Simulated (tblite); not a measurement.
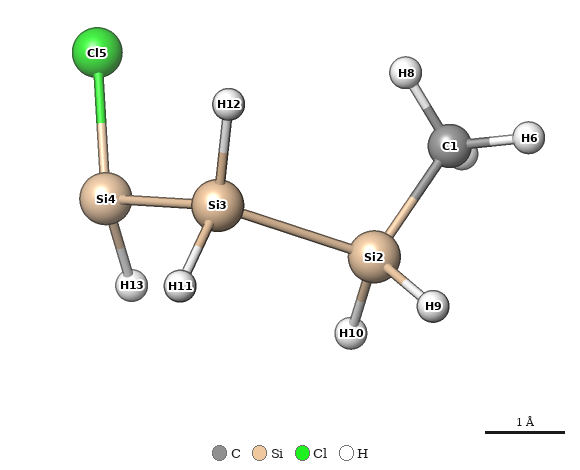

CH$_{8}$ClSi$_{3}$ (multiplicity 2), before the relaxation. Style: ball-and-stick. Shown from a free direction.

These are results of GFN2-xTB geometry optimisation, gas phase (tblite), not measurements.

```xyz
13

C    -1.7926    0.8503    0.1177
Si   -0.8773   -0.7219    0.4038
Si    0.9729   -0.8769   -0.8657
Si    2.5777    0.2252    0.1846
Cl    2.7280    2.2158   -0.3596
H    -2.8489    0.6483   -0.2173
H    -1.8129    1.5021    1.0205
H    -1.2955    1.3797   -0.7166
H    -1.7213   -1.8650    0.0927
H    -0.4193   -0.7498    1.8261
H     1.3709   -2.2912   -0.9554
H     0.7091   -0.3579   -2.2107
H     2.4049    0.0418    1.6621
```

Where does the relaxation end?

Answer. The energy falls by 46.2 kJ/mol in 130 geometry steps. The atom that moves furthest after the best rigid fit is H13 (1.08 Å). Largest moves by element: H 1.08 Å, Cl 0.98 Å, Si 0.32 Å, C 0.10 Å. Some distances before and after: Si3–Si4 2.212 → 2.297 Å, Si2–Si3 2.249 → 2.330 Å, C1–Si2 1.842 → 1.899 Å, C1–H6 1.126 → 1.086 Å. Among the angles between lasting bonds that change: Si2–Si3–Si4 107.1° → 121.3°, Si3–Si4–H13 108.9° → 120.4°, Cl5–Si4–H13 112.7° → 101.4°. Among other motions, groups turn about C1–Si2 by about 60°, Si3–Si4 by about 45°, Si2–Si3 by about 25°.

The structure at the end:

```xyz
13

C    -1.7311    0.9261    0.0821
Si   -1.1148   -0.8612    0.2609
Si    1.0122   -0.9636   -0.6857
Si    2.6898    0.4502   -0.0068
Cl    1.9950    2.3702    0.2651
H    -2.7055    1.0651    0.5410
H    -1.0454    1.6250    0.5535
H    -1.8178    1.2119   -0.9629
H    -2.1202   -1.7541   -0.3388
H    -1.0716   -1.1941    1.6949
H     1.5968   -2.3072   -0.5363
H     0.9137   -0.7827   -2.1474
H     3.3947    0.2149    1.2625
```

After the run, drawn alike:

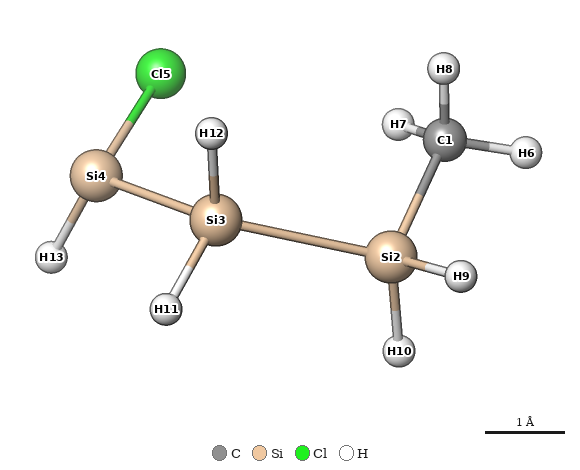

Run time: the GFN2-xTB geometry optimisation behind this (13 atoms in its input) took 0.91 s of wall time on one thread of Arm Neoverse V2, with a peak memory of 0.17 GiB. The host was shared with other jobs, which can slow a run.
